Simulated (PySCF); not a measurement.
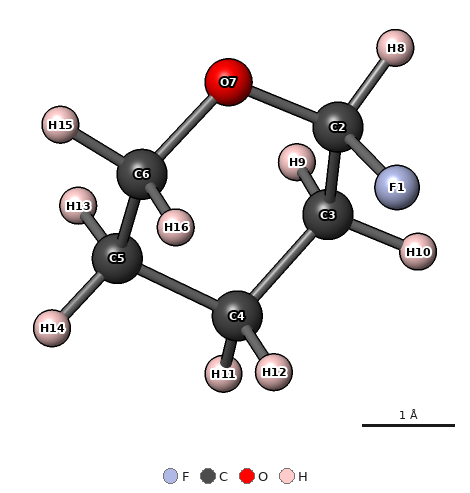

The starting structure (ball-and-stick view, seen at a tilt; atoms are numbered from 1 in the order of the input). Bond lengths as drawn: C–C 1.53 Å, C–F 1.39 Å, C–H 1.09 to 1.10 Å and C–O 1.37 to 1.43 Å.

**Geometry relaxation of C₅H₉FO**

- system: C₅H₉FO
- method: PBE0-D3(BJ)/def2-SVP geometry optimisation from a GFN2-xTB Hessian, gas phase (PySCF 2.14.0)

What the program printed:
```
step      E/eV     max force
  0    -10077.72457   0.9005
  1    -10077.75333   0.1595
  2    -10077.75483   0.0294
  3    -10077.75482   0.0081
```

Trajectory as extended XYZ (Å, eV, eV/Å), 4 frames, from step=0 to step=3:
```
16
Properties=species:S:1:pos:R:3:forces:R:3 step=0 energy=-10077.72457
F     1.2163    1.7778    0.5759   -0.1170  -0.2130  -0.0600
C     1.0821    0.9262   -0.5182    0.3120   0.1090   0.1540
C     1.2692   -0.5105   -0.0318   -0.6060   0.6170   0.2510
C     0.0782   -0.9263    0.8296   -0.0110   0.0180  -0.6470
C    -1.2094   -0.6689    0.0498    0.4540   0.6370   0.2210
C    -1.2520    0.7997   -0.3619    0.2310  -0.3720  -0.2530
O    -0.1161    1.1622   -1.1427   -0.0040  -0.2180   0.2640
H     1.8687    1.2268   -1.2237    0.0380  -0.0390  -0.1630
H     1.3427   -1.1520   -0.9114    0.0820  -0.2230  -0.2810
H     2.2011   -0.5718    0.5306    0.3430  -0.0280   0.0810
H     0.1614   -1.9792    1.1030    0.0310  -0.3070   0.1780
H     0.0737   -0.3337    1.7470    0.0140   0.1240   0.3260
H    -1.2311   -1.2954   -0.8443   -0.0880  -0.2250  -0.2920
H    -2.0846   -0.8996    0.6577   -0.3520  -0.1120   0.1510
H    -2.1103    1.0149   -1.0001   -0.2620   0.0800  -0.0760
H    -1.2976    1.4389    0.5292   -0.0660   0.1530   0.1440
16
Properties=species:S:1:pos:R:3:forces:R:3 step=1 energy=-10077.75333
F     1.1856    1.7641    0.6014    0.0250   0.0310   0.0050
C     1.0971    0.9357   -0.5022   -0.1300  -0.0770  -0.0360
C     1.2720   -0.4969   -0.0319    0.1240  -0.0560  -0.0410
C     0.0866   -0.9348    0.8173   -0.0090   0.0320   0.1250
C    -1.2115   -0.6513    0.0707   -0.0720  -0.1060  -0.0950
C    -1.2488    0.7960   -0.3849   -0.0240   0.1010   0.0650
O    -0.1016    1.1442   -1.1448    0.0260   0.0080   0.0270
H     1.8818    1.2440   -1.2112    0.0190   0.0080   0.0130
H     1.3545   -1.1348   -0.9301    0.0020   0.0520   0.0470
H     2.2238   -0.5792    0.5178   -0.0510  -0.0020  -0.0190
H     0.1701   -2.0016    1.0809   -0.0040   0.0380  -0.0160
H     0.0961   -0.3699    1.7677    0.0010  -0.0440  -0.0680
H    -1.2841   -1.3103   -0.8161    0.0100   0.0630   0.0850
H    -2.0918   -0.8626    0.7020    0.0480   0.0180  -0.0380
H    -2.1108    0.9958   -1.0383    0.0290  -0.0160   0.0160
H    -1.3264    1.4705    0.4903    0.0060  -0.0510  -0.0710
16
Properties=species:S:1:pos:R:3:forces:R:3 step=2 energy=-10077.75483
F     1.1976    1.7679    0.5921   -0.0030   0.0030   0.0060
C     1.0938    0.9319   -0.5066    0.0250   0.0150  -0.0040
C     1.2730   -0.4975   -0.0291   -0.0020  -0.0150  -0.0090
C     0.0844   -0.9339    0.8189    0.0030  -0.0020   0.0100
C    -1.2115   -0.6528    0.0659   -0.0060  -0.0010   0.0060
C    -1.2510    0.7981   -0.3787    0.0030  -0.0050  -0.0090
O    -0.1055    1.1468   -1.1407   -0.0120  -0.0030  -0.0030
H     1.8772    1.2349   -1.2203   -0.0030  -0.0050   0.0070
H     1.3609   -1.1371   -0.9234   -0.0020   0.0060   0.0080
H     2.2211   -0.5733    0.5245   -0.0030   0.0020  -0.0010
H     0.1677   -1.9996    1.0832   -0.0020   0.0080  -0.0020
H     0.0912   -0.3683    1.7661   -0.0020  -0.0040  -0.0030
H    -1.2748   -1.3035   -0.8233   -0.0030  -0.0030  -0.0040
H    -2.0930   -0.8710    0.6902    0.0030   0.0020  -0.0030
H    -2.1140    1.0004   -1.0285    0.0060  -0.0010  -0.0010
H    -1.3245    1.4659    0.4983   -0.0010   0.0050   0.0020
16
Properties=species:S:1:pos:R:3:forces:R:3 step=3 energy=-10077.75482
F     1.1945    1.7672    0.5951    0.0000  -0.0030  -0.0020
C     1.0944    0.9328   -0.5052   -0.0030  -0.0020   0.0040
C     1.2729   -0.4978   -0.0304   -0.0020   0.0050   0.0060
C     0.0851   -0.9339    0.8190   -0.0020  -0.0010  -0.0050
C    -1.2117   -0.6527    0.0673    0.0030   0.0030  -0.0020
C    -1.2505    0.7975   -0.3804    0.0000  -0.0010   0.0000
O    -0.1044    1.1463   -1.1414    0.0030   0.0010   0.0000
H     1.8790    1.2373   -1.2165    0.0020   0.0010  -0.0010
H     1.3582   -1.1354   -0.9258    0.0010  -0.0020  -0.0010
H     2.2217   -0.5756    0.5215    0.0010  -0.0010   0.0020
H     0.1683   -1.9995    1.0827   -0.0010  -0.0010   0.0010
H     0.0929   -0.3688    1.7662   -0.0010   0.0010   0.0030
H    -1.2776   -1.3054   -0.8205    0.0000   0.0000   0.0000
H    -2.0922   -0.8682    0.6935   -0.0010   0.0000  -0.0010
H    -2.1123    0.9981   -1.0319    0.0010   0.0000  -0.0010
H    -1.3259    1.4670    0.4954    0.0000   0.0000  -0.0020
```

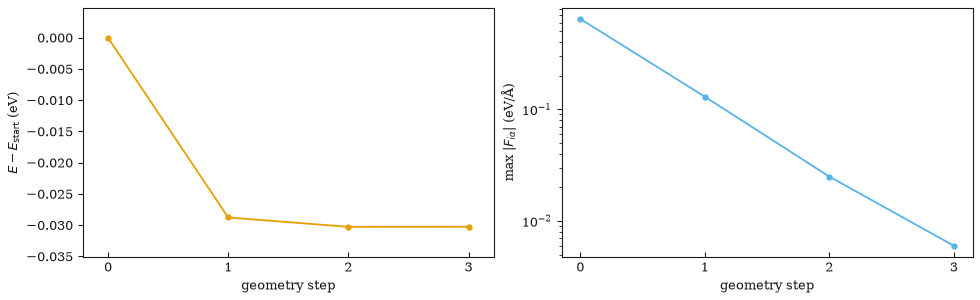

Progress of the relaxation, step by step (steps are counted from 0).

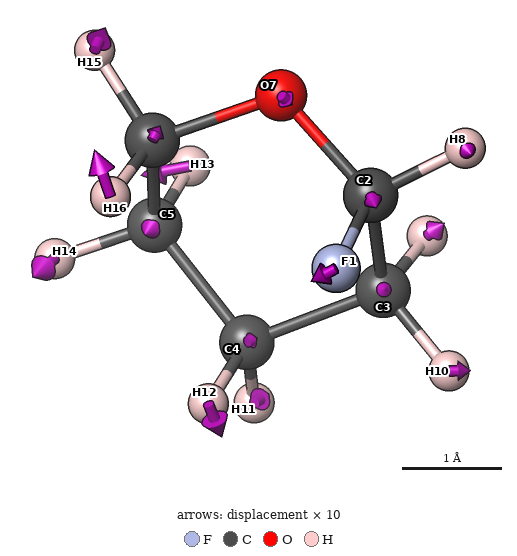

The starting structure with the displacements as pink arrows, magnified 10 times (ball-and-stick view, seen at a tilt). The two geometries are laid on each other by the best rigid fit. After 3 geometry steps the energy has fallen by 0.030 eV. The largest force component goes from 0.65 to 0.006 eV/Å. H13 moves most after the best rigid fit: 0.053 Å. By element the largest moves are H 0.053 Å, F 0.031 Å, C 0.024 Å, O 0.020 Å. Among the contacts that change: C2–C3 1.528 → 1.518 Å, C3–H10 1.090 → 1.100 Å, F1–C2 1.393 → 1.385 Å, C6–O7 1.425 → 1.419 Å. (Atoms are counted from 1 in the order of the input.)

This output came from the following input.

The input:
```
{"job": {"kind": "geom", "xc": "PBE0", "basis": "def2-SVP", "d3": "d3bj", "grid": 1, "maxiter": 40}, "charge": 0, "multiplicity": 1}
F      1.216316     1.777763     0.575915
C      1.082090     0.926196    -0.518226
C      1.269231    -0.510531    -0.031762
C      0.078153    -0.926306     0.829556
C     -1.209419    -0.668901     0.049838
C     -1.251952     0.799683    -0.361935
O     -0.116141     1.162205    -1.142678
H      1.868711     1.226756    -1.223695
H      1.342738    -1.152003    -0.911407
H      2.201084    -0.571836     0.530569
H      0.161399    -1.979182     1.103007
H      0.073694    -0.333672     1.746981
H     -1.231079    -1.295431    -0.844315
H     -2.084570    -0.899598     0.657668
H     -2.110268     1.014889    -1.000125
H     -1.297585     1.438913     0.529198
```

The first line tells a small driver script what to run in PySCF; the rest is the geometry in Å.

Command:
```bash
OMP_NUM_THREADS=1 python <driver script> task.json out
```

Results in brief:

```csv
quantity,value
outcome,converged
total energy,−370.350662 hartree
hardware,"1 CPU thread, shared host"
wall time,49 s
peak memory,0.57 GiB
```

Hardware used: one thread of Arm Neoverse N1. The machine was shared with other jobs.
